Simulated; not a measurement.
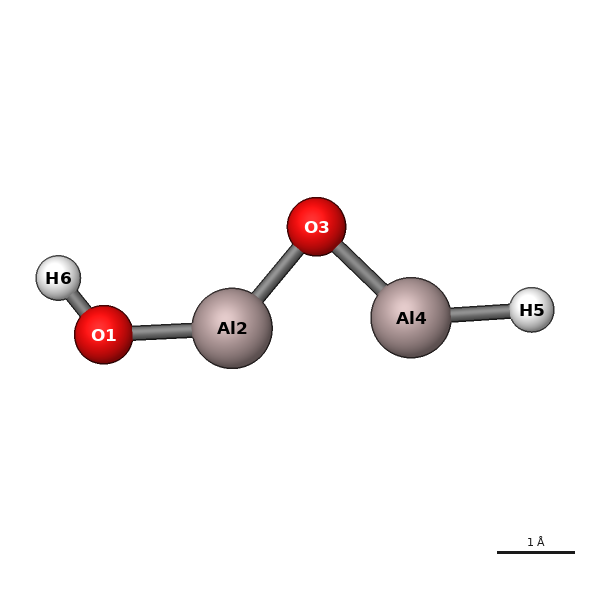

Orthographic view with a scale bar. The geometry was computed by an optimisation with PBE0-D4/def2-TZVP. No frequency run is at hand to confirm it as a minimum.

Give an XYZ file in the frame of the picture: x to the right, y up, z towards the viewer, origin at the mean of the atomic positions.

```xyz
6
Al2H2O2
O   -2.25  -0.47  -0.06
Al  -0.57  -0.38   0.01
O    0.54   0.95  -0.05
Al   1.78  -0.24   0.09
H    3.36  -0.14   0.15
H   -2.85   0.28  -0.14
```

The PBE0-D4/def2-TZVP run behind this (6 atoms in its input) took 31 s on 2 threads of Arm Neoverse V1. The host was shared, so the time is rough. The program was a development build.
